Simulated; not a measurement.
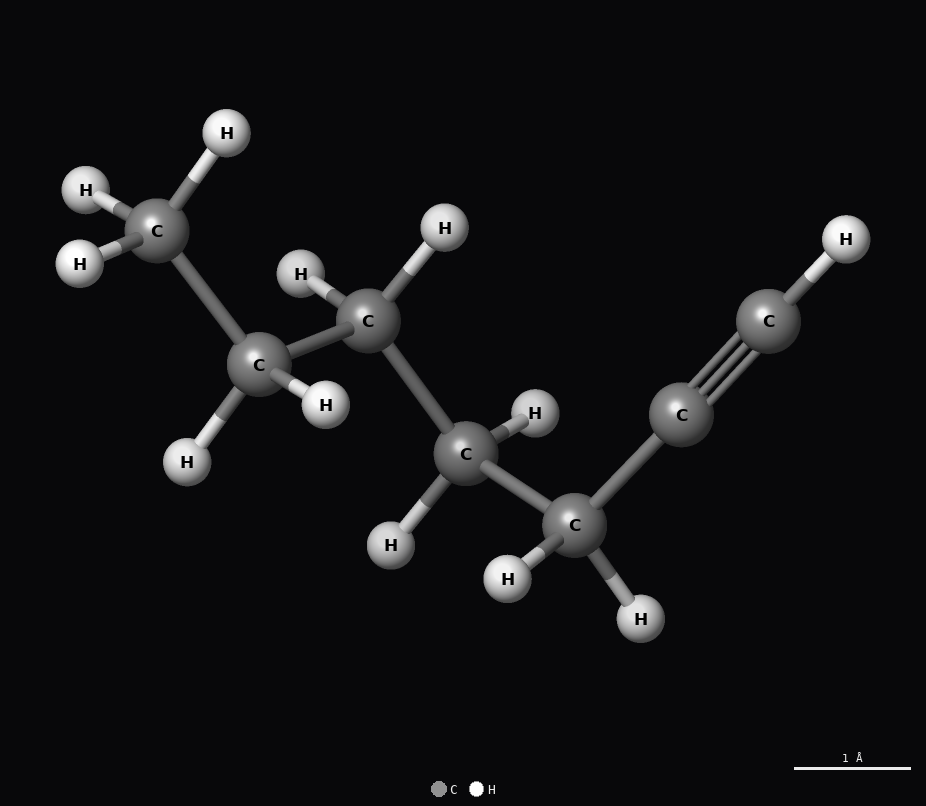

The picture shows the input geometry.

Input:

```yaml
crystal:
  periodic: [false, false, false]
  atoms:
    - {symbol: C, position_ang: [0.715054, 2.164083, 2.268673]}
    - {symbol: C, position_ang: [0.824801, 1.959401, 1.090489]}
    - {symbol: C, position_ang: [0.931874, 1.700090, -0.335353]}
    - {symbol: C, position_ang: [-0.357293, 1.141125, -0.946555]}
    - {symbol: C, position_ang: [-0.845895, -0.151103, -0.310310]}
    - {symbol: C, position_ang: [0.121746, -1.317960, -0.430532]}
    - {symbol: C, position_ang: [-0.446569, -2.605873, 0.139718]}
    - {symbol: H, position_ang: [0.626340, 2.350222, 3.312537]}
    - {symbol: H, position_ang: [1.202508, 2.630116, -0.845511]}
    - {symbol: H, position_ang: [1.761767, 1.006947, -0.506875]}
    - {symbol: H, position_ang: [-1.138855, 1.902131, -0.865614]}
    - {symbol: H, position_ang: [-0.180089, 0.983057, -2.016047]}
    - {symbol: H, position_ang: [-1.798342, -0.429110, -0.775786]}
    - {symbol: H, position_ang: [-1.063661, 0.029661, 0.748330]}
    - {symbol: H, position_ang: [0.384222, -1.465169, -1.485418]}
    - {symbol: H, position_ang: [1.056468, -1.079240, 0.087642]}
    - {symbol: H, position_ang: [-0.690264, -2.489947, 1.199442]}
    - {symbol: H, position_ang: [-1.364933, -2.895264, -0.379048]}
    - {symbol: H, position_ang: [0.261132, -3.433176, 0.050230]}
basis:
  gaussian: {orbitals: def2-SVP}
hamiltonian: {xc: {name: revPBE}}
md: {timestep: 0.5 fs, n_steps: 30, ensemble: nve, temperature: 500, initial_velocities: maxwell_boltzmann, seed: 415}
```

It was started with:

```sh
dft run in.yaml --threads 2 --pin off --events-out ev --progress --plain --max-ram 32768MiB --backend cpu
```

Result (its end):

```
mean field -7445.26086331 eV, -273.6082901475 hartree, gradient 2.7e-5 eV, S^2 0.000000; 1 other end points of the search recorded, 0 dependent functions left out
the calculation of the forces begins
reference -7445.26091381 eV, -273.6082920032 hartree; 27, 27 occupied and 131, 131 virtual orbitals, 1802 factors
md step    30: t =    15.00 fs  T =   379.5 K  F+E_penalty+E_count = -7445.26086331 eV  E_kin = 0.833860 eV  conserved = -7444.42700373 eV  (31 SCF iters)
Total energy: -7445.26091381 eV, -273.6082920032 hartree
Atom 0 at     0.719230     2.253035     2.301408 Å, force     0.072801     0.893294     1.857147 eV/Å
Atom 1 at     0.915670     1.997625     1.126600 Å, force    -0.252435    -0.848155    -1.957131 eV/Å
Atom 2 at     0.950405     1.612699    -0.326638 Å, force     0.092225     1.902801    -0.147942 eV/Å
Atom 3 at    -0.431626     1.176201    -0.944109 Å, force     1.607983    -0.598737    -0.136378 eV/Å
Atom 4 at    -0.902881    -0.154080    -0.327647 Å, force    -0.028024    -0.384321    -1.037412 eV/Å
Atom 5 at     0.125431    -1.314541    -0.426078 Å, force    -0.038267    -0.356280    -0.038598 eV/Å
Atom 6 at    -0.422626    -2.664096     0.086575 Å, force    -0.148600    -0.928008     1.404518 eV/Å
Atom 7 at     0.661098     2.648936     3.338554 Å, force    -0.005271    -0.521882    -0.936194 eV/Å
Atom 8 at     1.336095     2.550109    -0.903399 Å, force    -0.405255    -1.167954     0.632308 eV/Å
Atom 9 at     1.685089     0.814400    -0.509977 Å, force     0.330317    -0.058226     0.073573 eV/Å
Atom 10 at    -1.124769     1.976147    -0.747614 Å, force    -0.925308     0.704803     0.093392 eV/Å
Atom 11 at    -0.283984     1.115093    -2.072386 Å, force    -0.161586    -0.108162     0.826359 eV/Å
Atom 12 at    -1.826748    -0.483525    -0.841879 Å, force    -0.114280    -0.059951    -0.331501 eV/Å
Atom 13 at    -1.272779     0.002170     0.683063 Å, force     0.199163     0.138666     0.940001 eV/Å
Atom 14 at     0.415030    -1.425075    -1.502844 Å, force     0.084954     0.042416     0.238050 eV/Å
Atom 15 at     1.071225    -1.111936     0.141459 Å, force    -0.377659     0.160084    -0.166296 eV/Å
Atom 16 at    -1.040740    -2.500396     1.059065 Å, force     0.792483    -0.319826    -1.141302 eV/Å
Atom 17 at    -1.069864    -3.235883    -0.619653 Å, force    -0.148945     0.485239    -0.058271 eV/Å
Atom 18 at     0.388848    -3.443313     0.332904 Å, force    -0.574295     1.024197    -0.114321 eV/Å
Dipole moment:    -0.039730    -0.037061    -0.146630 e Å
```

The calculation finished and met its thresholds.

Run time: the run behind this (19 atoms in its input) took 91 s of wall time on 2 threads of AMD EPYC 7R13. The host was shared, so the time is rough. The program was a development build.
